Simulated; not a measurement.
# What MgPbS3 in P4_2/mmc, a phase reached by a soft mode distorts into, part 3 of 3

Aim: this structure of MgPbS3 in P4_2/mmc, a phase reached by a soft mode is to be tested for unstable modes, and one is followed downhill.

DFT PBEsol, scalar-relativistic, plane waves, PAW; PAW set soft_1.

So far. Step 5 (Energy along the mode, all amplitudes (two of the runs …): The lowest of the steps tried is the last one, at 0.6 Å, 16.6 meV/atom below the parent; the bottom of the well need not coincide with a step. Step 7 (The new phase in its own primitive cell): The largest force component left is 0.65 meV/Å and the pressure is 0.000 GPa, within the tolerances set. The cell now holds 21.61 Å³/atom.

The structure was built from a prototype and need not be the compound's stable phase.

**8. Modes of the new phase**

A relaxed structure may still be a saddle point, so its zone-centre modes are computed. No field response is asked, since the mesh shows no gap.

Input file input.yaml:

```yaml
crystal:
  lattice:
    - [15.1286315815, 0.0, 0.0]
    - [0.0, 2.7585247854, 2.5886637361]
    - [0.0, -2.7585247854, 2.5886637361]
  atoms:
    - { symbol: Mg, position: [0.25, 0.2848684545, 0.0253620665] }
    - { symbol: Mg, position: [0.75, 0.0253620665, 0.2848684545] }
    - { symbol: Pb, position: [0.5, 0.3411286013, 0.3411286013] }
    - { symbol: Pb, position: [0.0, 0.3411286013, 0.3411286013] }
    - { symbol: S, position: [0.75, 0.5029713173, 0.82795188] }
    - { symbol: S, position: [0.25, 0.82795188, 0.5029713173] }
    - { symbol: S, position: [0.3939702977, 0.588573664, 0.8713018472] }
    - { symbol: S, position: [0.1060297023, 0.588573664, 0.8713018472] }
    - { symbol: S, position: [0.6060297023, 0.8713018472, 0.588573664] }
    - { symbol: S, position: [0.8939702977, 0.8713018472, 0.588573664] }
kpoints:
  mp_grid: { grid: [4, 10, 10] }
hamiltonian:
  xc: pbesol
  pseudopotentials: { kind: paw, paw: { folder: soft_1 }, xc_functional: pbe }
scf:
  occupations: { method: methfessel_paxton, width: 0.2 }
output:
  eigenvalues: true
phonons:
  method: dfpt
```

The run is started by

```
$ dft run input.yaml --threads 8 --pin off --max-ram 16384MiB --backend cpu --events-out ev --progress --plain --runs-dir out
```

Numbers of over 12 decimals in the logs are rounded to 6 here.

Output:

```text
[...]
Crystal: 10 atoms, lattice volume = 216.064 Å³
Basis set: ecut = 420 eV, 4251 PW (Γ), exchange–correlation on 216×54×54 points (8 copies of the dense FFT grid, shifted against one another)
Bands: 52, of which v1, the nominal top of the filled ones, is band 42 counted from 1 (41 counted from 0)
Symmetry: 4 space group operations
k-points: 204 of 400 (irreducible under 1 space group operation, time reversal used)
[...]
SCF iter   1: F=—  HF=-32655.977636 eV  |F-HF|=—  |Δ(HF+E_count)|=         —  Δρ=4.24e-2  dr2=1.47e1  ethr=3.10e-3  ⟨swp⟩=9.8  Hψ=55005  notcnv=0
[...]
SCF iter  13: F=-32652.692976 eV  HF=-32652.692976 eV  |F-HF|=7.28e-12  |Δ(HF+E_count)|=  3.64e-12  S|Δr|=    0.00e0  Δρ=3.21e-8  dr2=3.39e-12  ethr=1.00e-12  ⟨swp⟩=17.9  Hψ=68540  notcnv=0
SCF 1 converged in 13 iterations: F = -32652.692976 eV  dr2 = 3.39e-12
[...]
SCF converged after 13 iterations
[...]
Free energy (F): -32652.692976 eV
[...]
Internal energy: -32652.697478 eV  (E = F + TS)
E sigma→0 (E₀):  -32652.694101 eV
Entropy (-TS):   0.004502 eV (0.450 meV/atom)
Fermi energy:    7.164175 eV
[...]
--- Band table (eV; the first three rows and the last of 204) ---
  k-point 0: bands = [... 38 lower, 5.8938, 5.9891, 6.3917, 7.0282, 7.5388, 8.8225, 9.1546, 9.3857, ... 6 higher]
  k-point 1: bands = [... 38 lower, 5.9692, 6.0479, 6.4748, 7.1193, 7.7037, 8.6692, 9.4299, 9.5669, ... 6 higher]
  k-point 2: bands = [... 38 lower, 6.1300, 6.1327, 6.5947, 7.0382, 7.9236, 8.5182, 9.9560, 9.9856, ... 6 higher]
  k-point 203: bands = [... 38 lower, 5.1947, 5.1947, 5.5324, 5.5324, 7.5736, 7.5736, 9.1193, 9.1193, ... 6 higher]
[...]
k mesh reduced under 1 symmetry operation, with k and −k counted as one. Each operation leaves every solved perturbation unchanged. A smaller set is not used because it would not reduce the number of displacements times k-points to solve
  ASR residual: 5.425e-5 → 0.000e0 eV/Å²; symmetrization residual: 1.178e-5 eV/Å²
[...]
```

Run time: 8.9 min. Hardware: 8 threads of Arm Neoverse V1, shared host; peak memory 6.2 GiB.

Numbers from this step:

```
sum-rule residual before enforcement                    : 5.42e-5 eV/Å²
point group                                             : mm2
highest optical mode at the zone centre (no LO-TO term) : 300.6 cm⁻¹
lowest optical zone-centre mode                         : -125.2 cm⁻¹
```

Patterns of degenerate modes are one choice out of their space. The modes at Γ (shares of kinetic energy by element, %) (negative means imaginary):

```
mode  frequency (cm⁻¹)  symmetry  Mg %  Pb %  S %
   1            -125.2        B1     0    15   85
   2             -32.4        B2    22    24   54
   3               0.0  acoustic     7    63   29
   4               0.0  acoustic     7    63   29
   5               0.0  acoustic     7    63   29
   6              25.0        A2     0    89   11
   7              51.5        A1    32    25   44
   8              52.9        B1     0    72   28
   9              61.5        B2     5    72   23
  10              67.9        B2    47     7   47
  11              88.1        A1    49     2   49
  12             112.6        A2    23     0   76
  13             135.4        B1    21     9   70
  14             139.5        A2     6     1   93
  15             156.8        A1     9     2   89
  16             187.3        B2     6     1   93
  17             193.5        A1     9     5   86
  18             203.7        A2     0     5   94
  19             211.9        B1     2    29   69
  20             217.5        A2    31     4   65
  21             223.5        B2    49     5   46
  22             225.5        A1    33     3   65
  23             226.0        B2    14    23   63
  24             232.7        B1    26    12   62
  25             240.8        B2    20     4   76
  26             258.1        A1    33     0   67
  27             266.0        B1    43     1   56
  28             277.6        B2    30     1   68
  29             281.6        A1    28     1   72
  30             300.6        A2    40     0   60
```

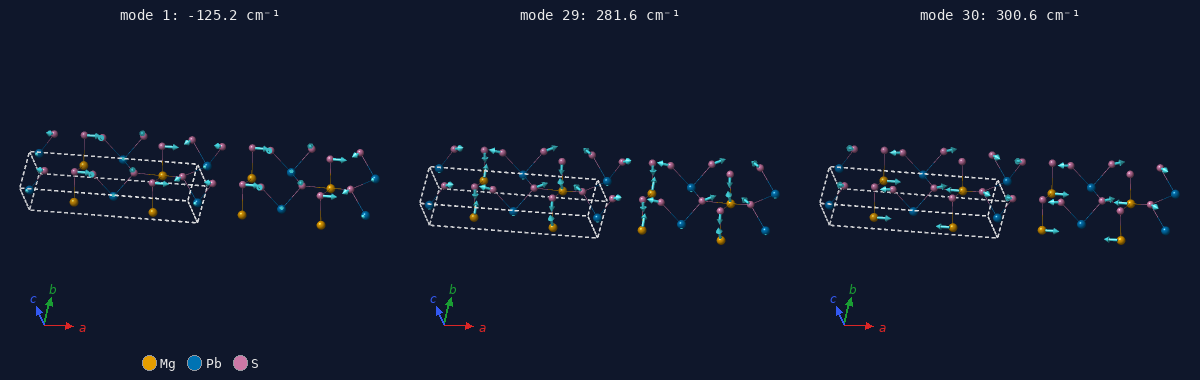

Displacement patterns of modes 1, 29 and 30 at Γ; arrows are exaggerated. 2×2×1 cells are drawn. Some periodic images of atoms are drawn too.

Before it was imposed, the acoustic sum rule was missed by 5.4e-5 eV/Å². Small misses are needed for a sound result but don't prove that mesh and cutoff are converged. The lowest optical mode is imaginary, 125.2i cm⁻¹, so the energy falls along it.

**9. The phases reached**

The phases reached along the modes that were followed are set side by side.

Energies are those of the first relaxation, on the mesh of the frozen mode; space group, volume and gap are those of the last relaxation. Phases, by row:

| mode frozen in | space group | energy from parent (meV/atom) | volume (Å³/atom) | gap on mesh (eV) | lowest zone-centre optical mode (cm⁻¹) | largest shift (Å) |
| --- | --- | --- | --- | --- | --- | --- |
| parent | P4_2/mmc | 0 | 22.94 | 0 | – | – |
| q = (0, 0, 0), 56i cm⁻¹ | Pmm2 | -205.7 | 23.42 | 0 | 23.3 | 1.362 |
| q = (0, 0, 0), 56i cm⁻¹ | Ama2 | -74.14 | 21.61 | 0 | -125.2 | 1.157 |

**10. Summary of results**

- unstable mode of the parent: q = (0, 0, 0), 56i cm⁻¹
- depth at the lowest point sampled: 16.6 meV/atom
- largest atomic shift at that point: 0.6 Å
- space group reached (within 0.01 Å): Ama2
- energy gained over the parent (first relaxation, on the mesh of the frozen mode): 74.1 meV/atom
- volume per atom, phase reached: 21.6 Å³
- lowest optical zone-centre mode, phase reached: -125 cm⁻¹
- highest optical mode at the zone centre (no LO-TO term), phase reached: 301 cm⁻¹

Along this mode the structure falls into Ama2, 74.1 meV/atom below the parent. At the parent's cell the well is 16.63 meV/atom deep on the steps tried, with its lowest point at a shift of 0.6 Å. That is the last step tried, so the steps alone don't bracket the bottom of the well. Relaxing atoms and cell changes the gain by +57.51 meV/atom against the lowest step (energies at zero smearing). Most of the total comes from this relaxation. The new phase still has an imaginary mode at the zone centre of its cell, so it is a saddle point on the way to a lower structure. Of the 2 patterns followed to their end from this parent, this one ends 132 meV/atom above the lowest, Pmm2. Each path keeps the symmetry of its pattern, so a lower phase may lie along a pattern not tried. With no gap, or one that is small against the smearing, the frequencies hang on the k mesh and the smearing, most of all near Kohn anomalies. A semilocal functional can close a gap that the real compound would have, so the metallic treatment may be an artefact of the level. Spin-orbit coupling is left out, which can matter for the heavy elements here. The PAW files were made for PBE and serve the other functionals too. The starting cell was built on a prototype and not taken from a measurement, so the phase need not exist.

[Logs are printed without paths, hosts, clocks, repeated set-up lines and the standing remarks that a program may print on its own settings, such as how far it seeks lower states.]

[Hosts, paths, dates, database ids (printed as entryN), source tags and the programs' standing remarks are cut or masked in the printed files.]
